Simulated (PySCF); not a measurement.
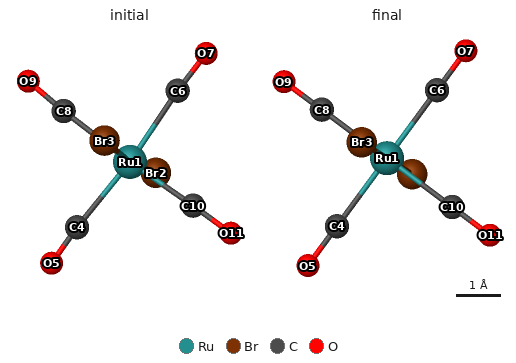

The structure of RuC4O4Br2 before (left) and after (right) a relaxation, at one scale.

Style: ball-and-stick. Shown at a tilt.

The start comes from GFN2-xTB. Its atoms were then displaced at random by about 0.03 Å.

Level of theory: PBE0-D3(BJ)/def2-SVP geometry optimisation, gas phase (PySCF 2.14.0, density-fitted response routines). 

What changed between the two?

Answer. The energy falls by 31.8 kcal/mol in 8 geometry steps. Ru1 moves most after the best rigid fit: 0.090 Å. By element the largest moves are Ru 0.090 Å, Br 0.083 Å, O 0.076 Å, C 0.051 Å. Near-neighbour distances that change, for instance: Ru1–C10 1.841 → 1.957 Å, C4–O5 1.020 → 1.131 Å, Ru1–Br3 2.616 → 2.539 Å, Ru1–C8 2.001 → 1.955 Å. Bond angles that change, for instance: Br2–Ru1–Br3 174.8° → 179.9°, C4–Ru1–C6 174.7° → 179.8°, C4–Ru1–C10 94.7° → 89.9°.

Timing: the PBE0-D3(BJ)/def2-SVP geometry optimisation behind this (11 atoms in its input) took 3.9 min on one thread of Intel Xeon 6975P-C, with a peak memory of 1.4 GiB. The host was shared, so the time is rough.
